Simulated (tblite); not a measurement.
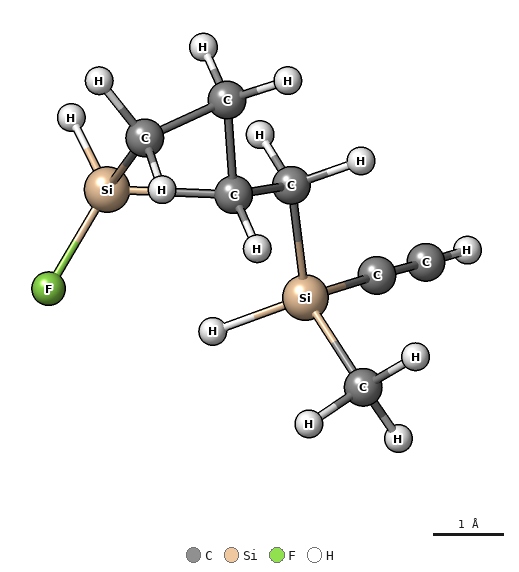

Starting structure of C₇H₁₃FSi₂. Style: ball-and-stick. Shown from a free direction.

Theory: GFN2-xTB geometry optimisation, gas phase in tblite.

```xyz
23

C     4.0591    1.8357   -0.0278
C     3.0977    1.1251   -0.2464
Si    1.6800    0.0170   -0.5624
C     2.1708   -1.7068   -0.1098
C     0.2355    0.6369    0.4505
C    -1.0036   -0.2059    0.2801
C    -2.0995    0.3879    1.1405
C    -3.0673   -0.3986    0.2913
Si   -2.0609    0.1759   -1.1738
F    -1.9989   -0.8702   -2.4630
H     4.8873    2.4703    0.1524
H     1.3397    0.0886   -2.0132
H     3.2504   -1.8636   -0.3613
H     2.0050   -1.9255    0.9818
H     1.5561   -2.4078   -0.7142
H     0.0544    1.6985    0.1533
H     0.5046    0.5784    1.5289
H    -0.8698   -1.2922    0.4699
H    -2.2232    1.4638    0.9415
H    -2.0599    0.0957    2.2115
H    -4.0972    0.0321    0.3444
H    -3.0569   -1.5062    0.4633
H    -2.3080    1.5981   -1.4543
```

Where does the relaxation end?

The atom that moves furthest after the best rigid fit is H23 (1.11 Å). By element the largest moves are H 1.11 Å, F 0.76 Å, C 0.48 Å, Si 0.32 Å. Among the contacts that change: C6–Si9 1.838 → 1.910 Å, Si3–C4 1.849 → 1.901 Å, Si9–F10 1.661 → 1.621 Å, C4–H14 1.126 → 1.087 Å. Among the angles between lasting bonds that change: F10–Si9–H23 117.9° → 103.6°, C6–C7–C8 86.6° → 99.9°, C8–Si9–H23 110.9° → 121.7°. Among other motions, torsion angles change about C6–C7 by about 30°, C7–C8 by about 30°, C8–Si9 by about 30°. After 111 geometry steps the energy has fallen by 1.395 eV. The run took 2.2 s on 1 thread of Arm Neoverse N1, with other jobs on the host.

The structure at the end:

```xyz
23

C     4.0669    1.9732    0.0607
C     3.1439    1.2497   -0.2032
Si    1.7226    0.1263   -0.6079
C     2.2564   -1.6693   -0.2835
C     0.2792    0.6272    0.5340
C    -0.9601   -0.2445    0.3774
C    -2.1726    0.1804    1.2457
C    -3.3096    0.0114    0.2134
Si   -2.0393   -0.1466   -1.1957
F    -2.1122   -1.5087   -2.0720
H     4.8749    2.6075    0.2905
H     1.3587    0.3198   -2.0230
H     3.1691   -1.9071   -0.8218
H     2.4446   -1.8473    0.7722
H     1.4912   -2.3689   -0.6081
H     0.0117    1.6684    0.3406
H     0.6097    0.5869    1.5763
H    -0.6892   -1.2791    0.6092
H    -2.0753    1.2245    1.5419
H    -2.3020   -0.4179    2.1469
H    -4.0096    0.8428    0.1947
H    -3.8881   -0.8944    0.3880
H    -1.8755    0.8930   -2.1930
```

The end point in the same view:

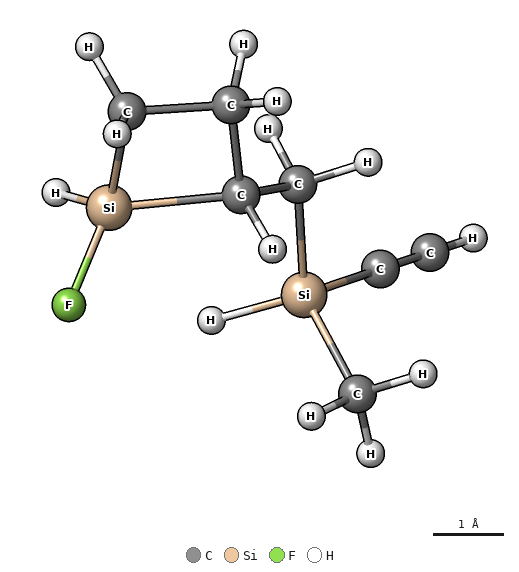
